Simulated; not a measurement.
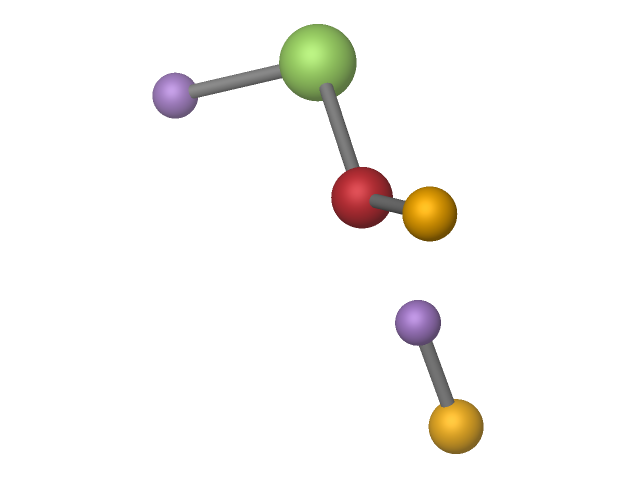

Simulated data, not a measurement (program: the program).

A ball-and-stick model of a molecule. Colours: fluorine orange, carbon red, aluminium green, hydrogen purple.

The species has charge −1 and is a spin singlet.

Which formula does it have?

Answer. CH2AlF2(-), 6 atoms: 1 carbon, 2 hydrogen, 1 aluminium and 2 fluorine. Judged by distances it falls into 2 fragments: CHAlF, HF.

Which point group does it belong to?

Answer. C1.

How many atoms are distinct by symmetry?

Answer. 6: 1 F, 1 C, 1 Al, 1 F, 1 H, 1 H.

Count the bonded pairs by element.

Answer. 1 C–F, 1 C–Al, 1 Al–H, 1 F–H. Sticks follow a distance rule.

Run time: the run behind this (6 atoms in its input) took 53 s of wall time on 2 threads of Arm Neoverse V1. The host was shared with other jobs. The program was a development build.
